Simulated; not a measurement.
**How methods differ on AsH3 (arsine)**

AsH3 has 4 atoms, charge 0, and is taken as a singlet. As SMILES, `[AsH3]`. The coordinates come from a PBE0-D4/def2-TZVP relaxation.

```xyz
4

As   -0.2158    0.4876   -0.3460
H     0.3499    0.6303    1.0594
H    -1.0680   -0.7055    0.0611
H     0.9339   -0.4125   -0.7745
```

Quantity: the energy change with the As1–H4 bond stretched from 1.522 to 3.804 Å, in eV. The values are calculated.

```tsv
level	kind	program	value (eV)	CPU time (all runs)
HF/STO-3G (restricted)	Hartree–Fock	unnamed code	9.55	1.5 s
SVWN5/STO-3G (restricted)	LDA	unnamed code	6.65	0.91 s
revPBE/STO-3G (restricted)	GGA	unnamed code	6.23	1.7 s
B3LYP/STO-3G (restricted)	global hybrid	unnamed code	6.93	1.3 s
r2SCAN0/STO-3G (restricted)	hybrid meta-GGA	unnamed code	7.49	2.5 s
wB97X/STO-3G (restricted)	range-separated hybrid	unnamed code	8.28	5.4 s
B2PLYP/STO-3G (restricted)	double hybrid	unnamed code	5.90	1.6 s
MP2/STO-3G (restricted)	perturbation theory	unnamed code	5.17	0.28 s
CCSD/STO-3G (restricted)	coupled cluster or CI	unnamed code	4.08	0.34 s
CCSDTQ/STO-3G (restricted)	coupled cluster or CI	unnamed code	4.09	9.6 s
```

All-electron rows without a relativistic Hamiltonian named are non-relativistic. The first shape isn't each level's own minimum. The values span 4.08 to 9.55 eV. All rows use very small basis sets, so even the best lies far from the true value. In the correlated wave-function rows the outer d shell of As is correlated, in sets not made for it. CPU times are rough (shared hosts): they show what a rung costs within a factor of a few.

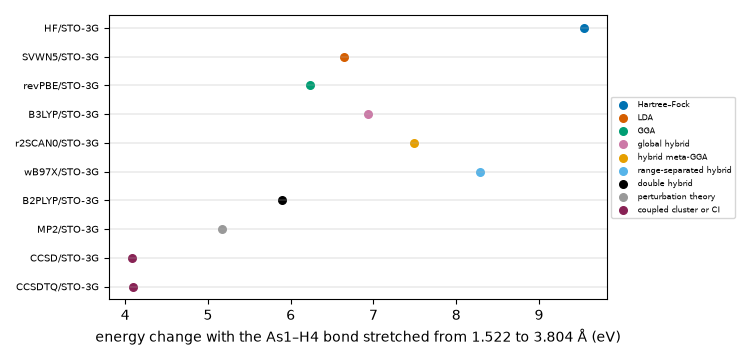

The values of the table, level by level.

Hardware for the timed runs behind this: one thread of Intel Xeon Platinum 8488C (Sapphire Rapids). The machines were shared, and the program was a development build.
